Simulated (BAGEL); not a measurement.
# CH2ClFO2 (SMILES OC(O)(F)Cl) at PBE0/6-31G(d) (density fitting with qzvpp-jkfit, spherical functions)

Aim: the energy change on altering one bond length of CH2ClFO2 at PBE0/6-31G* (density fitting with qzvpp-jkfit, spherical functions), from 2 runs. 

The calculation is run with BAGEL 1.2.2.

1 further run of the same task is left out (set aside as unsound or not needed).

## 1. The structure to begin with

CH2ClFO2 has 7 atoms, charge 0, and is taken as a singlet. SMILES: `OC(O)(F)Cl`. The shape is that of a PBE0-D4/def2-TZVP optimisation. This is one conformer, not always the lowest.

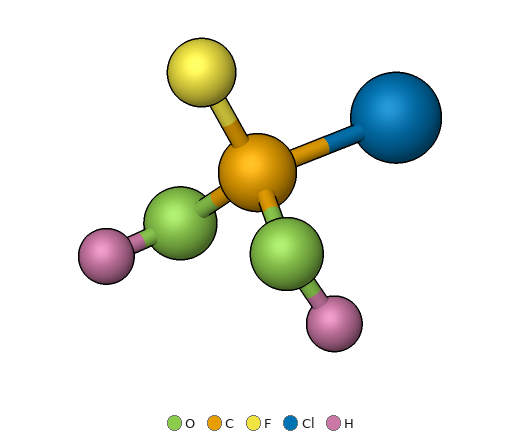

Viewed from a chosen angle; oxygen green, carbon amber, fluorine yellow, chlorine blue, hydrogen pink.

## 2. A single-point energy at PBE0/6-31G(d) (density fitting with qzvpp-jkfit, spherical functions)

Input file input.json:

```json
{ "bagel" : [

{
  "title" : "molecule",
  "basis" : "6-31gs.json",
  "df_basis" : "qzvpp-jkfit",
  "angstrom" : true,
  "geometry" : [
    { "atom" : "O", "xyz" : [   -1.014300,    0.070500,    0.637700 ] },
    { "atom" : "C", "xyz" : [   -0.053000,   -0.102500,   -0.311200 ] },
    { "atom" : "O", "xyz" : [    1.217700,   -0.108700,    0.177100 ] },
    { "atom" : "F", "xyz" : [   -0.343500,   -1.273800,   -0.902000 ] },
    { "atom" : "Cl", "xyz" : [   -0.100800,    1.181500,   -1.554500 ] },
    { "atom" : "H", "xyz" : [   -0.894100,    0.941300,    1.031900 ] },
    { "atom" : "H", "xyz" : [    1.249300,   -0.776200,    0.875200 ] }
  ]
},
{
  "title" : "ks",
  "xc_func" : "pbe0"
},
{
  "title" : "print",
  "file" : "orbitals.molden",
  "orbitals" : true
}

]}
```

The basis set 6-31G* is read from a file made from the Basis Set Exchange's data (not shown).

On the command line:

```sh
$ BAGEL_NUM_THREADS=1 BAGEL input.json > input.out
```

Output:

```text
* using 1 threads per process

  ===============================================================
  ===============================================================

  *** Geometry ***

  { "atom" : "O", "xyz" : [     -1.916749,      0.133226,      1.205078 ] },
  { "atom" : "C", "xyz" : [     -0.100155,     -0.193697,     -0.588083 ] },
  { "atom" : "O", "xyz" : [      2.301120,     -0.205413,      0.334670 ] },
  { "atom" : "F", "xyz" : [     -0.649121,     -2.407133,     -1.704533 ] },
  { "atom" : "Cl", "xyz" : [     -0.190484,      2.232711,     -2.937579 ] },
  { "atom" : "H", "xyz" : [     -1.689604,      1.778799,      1.950008 ] },
  { "atom" : "H", "xyz" : [      2.360835,     -1.466805,      1.653888 ] },

  Number of auxiliary basis functions:      470

  Since a DF basis is specified, we compute 2- and 3-index integrals:
    o Being stored without compression. Storage requirement is 0.023 GB

  Number of basis functions:       78
  Number of electrons      :       50

    * METHOD: MOLECULE                             0.20

  *** Kohn-Sham DFT ***

    * Removing 13819 points whose weight is below 1.00e-10
    * Grid points: 90523

  === Nuclear Repulsion ===
   251.2787348496

       - DIIS with orbital gradients will be used.

  === KS iteration (pbe0 / 6-31gs.json) ===
      0       -717.24883492          0.14811181           0.28
      1       -694.79913230          0.18589929           0.27
      2       -659.71200684          0.28062400           0.34
      3       -731.46054811          0.17106076           0.28
      4       -747.74353690          0.05626885           0.29
      5       -748.40123149          0.04916543           0.27
      6       -749.24101270          0.01374314           0.32
      7       -749.31685032          0.00371173           0.28
      8       -749.32182084          0.00138168           0.29
      9       -749.32255696          0.00045795           0.27
     10       -749.32265544          0.00006949           0.26
     11       -749.32265634          0.00004678           0.29
     12       -749.32265737          0.00000634           0.28
     13       -749.32265738          0.00000245           0.28
     14       -749.32265739          0.00000059           0.28
     15       -749.32265739          0.00000026           0.28
     16       -749.32265739          0.00000012           0.29
     17       -749.32265739          0.00000003           0.29
     18       -749.32265739          0.00000002           0.28
     19       -749.32265739          0.00000001           0.27
    * SCF iteration converged.

    * Permanent dipole moment:
           (   -0.152843,    -0.090736,    -1.057459) a.u.

    * METHOD: KS                                   6.12

    * METHOD: PRINT                                0.02

  ===============================================================
```

It took 6.6 s on 1 thread of Arm Neoverse V2, shared host; peak memory 0.36 GiB.

## 3. The distorted shape, same level

Input file input.json:

```json
{ "bagel": [

{
  "title": "molecule",
  "basis": "6-31gs.json",
  "df_basis": "qzvpp-jkfit",
  "angstrom": true,
  "geometry": [
    { "atom": "O", "xyz": [   -1.158464,    0.096444,    0.780004 ] },
    { "atom": "C", "xyz": [   -0.053000,   -0.102500,   -0.311200 ] },
    { "atom": "O", "xyz": [    1.217700,   -0.108700,    0.177100 ] },
    { "atom": "F", "xyz": [   -0.343500,   -1.273800,   -0.902000 ] },
    { "atom": "Cl", "xyz": [   -0.100800,    1.181500,   -1.554500 ] },
    { "atom": "H", "xyz": [   -1.038264,    0.967244,    1.174204 ] },
    { "atom": "H", "xyz": [    1.249300,   -0.776200,    0.875200 ] }
  ]
},
{ "title": "ks", "xc_func": "pbe0" },
{ "title": "print", "file": "orbitals.molden", "orbitals": true }

]}
```

The basis set 6-31G* is read from a file made from the Basis Set Exchange's data (not shown).

On the command line:

```sh
$ BAGEL_NUM_THREADS=1 BAGEL input.json > input.out
```

Output:

```text
* using 1 threads per process

  ===============================================================
  ===============================================================

  *** Geometry ***

  { "atom" : "O", "xyz" : [     -2.189180,      0.182253,      1.473994 ] },
  { "atom" : "C", "xyz" : [     -0.100155,     -0.193697,     -0.588083 ] },
  { "atom" : "O", "xyz" : [      2.301120,     -0.205413,      0.334670 ] },
  { "atom" : "F", "xyz" : [     -0.649121,     -2.407133,     -1.704533 ] },
  { "atom" : "Cl", "xyz" : [     -0.190484,      2.232711,     -2.937579 ] },
  { "atom" : "H", "xyz" : [     -1.962035,      1.827826,      2.218924 ] },
  { "atom" : "H", "xyz" : [      2.360835,     -1.466805,      1.653888 ] },

  Number of auxiliary basis functions:      470

  Since a DF basis is specified, we compute 2- and 3-index integrals:
    o Being stored without compression. Storage requirement is 0.023 GB

  Number of basis functions:       78
  Number of electrons      :       50

    * METHOD: MOLECULE                             0.20

  *** Kohn-Sham DFT ***

    * Removing 13381 points whose weight is below 1.00e-10
    * Grid points: 90961

  === Nuclear Repulsion ===
   244.3021608385

       - DIIS with orbital gradients will be used.

  === KS iteration (pbe0 / 6-31gs.json) ===
      0       -713.67026172          0.14595938           0.29
      1       -657.36561934          0.22859681           0.27
      2       -700.06521355          0.18827906           0.37
      3       -744.55502951          0.09236411           0.39
      4       -746.88429467          0.06834794           0.32
      5       -748.96083874          0.02674638           0.42
      6       -749.23937944          0.01141731           0.30
      7       -749.25092085          0.01053792           0.28
      8       -749.30071249          0.00175729           0.29
      9       -749.30180593          0.00059889           0.30
     10       -749.30198697          0.00009734           0.29
     11       -749.30199316          0.00003553           0.29
     12       -749.30199424          0.00000548           0.28
     13       -749.30199425          0.00000371           0.27
     14       -749.30199426          0.00000085           0.28
     15       -749.30199426          0.00000020           0.28
     16       -749.30199426          0.00000019           0.29
     17       -749.30199426          0.00000003           0.29
     18       -749.30199426          0.00000001           0.29
     19       -749.30199426          0.00000000           0.28
    * SCF iteration converged.

    * Permanent dipole moment:
           (   -0.362012,    -0.067453,    -0.833708) a.u.

    * METHOD: KS                                   6.48

    * METHOD: PRINT                                0.01

  ===============================================================
```

Run time: 7.2 s. Hardware: 1 thread of Arm Neoverse V2, shared host; peak memory 0.36 GiB.

## 4. Outcome

Level: PBE0/6-31G* (density fitting with qzvpp-jkfit, spherical functions).

```
                                                         quantity          value
                                        first shape: total energy  -749.32266 Eh
                                       first shape: dipole moment         2.73 D
                                         first shape: HOMO energy       -8.83 eV
                                         first shape: LUMO energy        0.71 eV
                                       first shape: HOMO–LUMO gap        9.54 eV
                                    distorted shape: total energy  -749.30199 Eh
                                   distorted shape: dipole moment         2.32 D
                                     distorted shape: HOMO energy       -8.77 eV
                                     distorted shape: LUMO energy        0.41 eV
                                   distorted shape: HOMO–LUMO gap        9.18 eV
energy change with the O1–C2 bond stretched from 1.362 to 1.566 Å       0.562 eV
```

What this shows: With the O1–C2 bond stretched from 1.362 to 1.566 Å the energy rises by 0.56 eV (13.0 kcal/mol). The first shape isn't relaxed at this level, so the change isn't measured from a minimum.
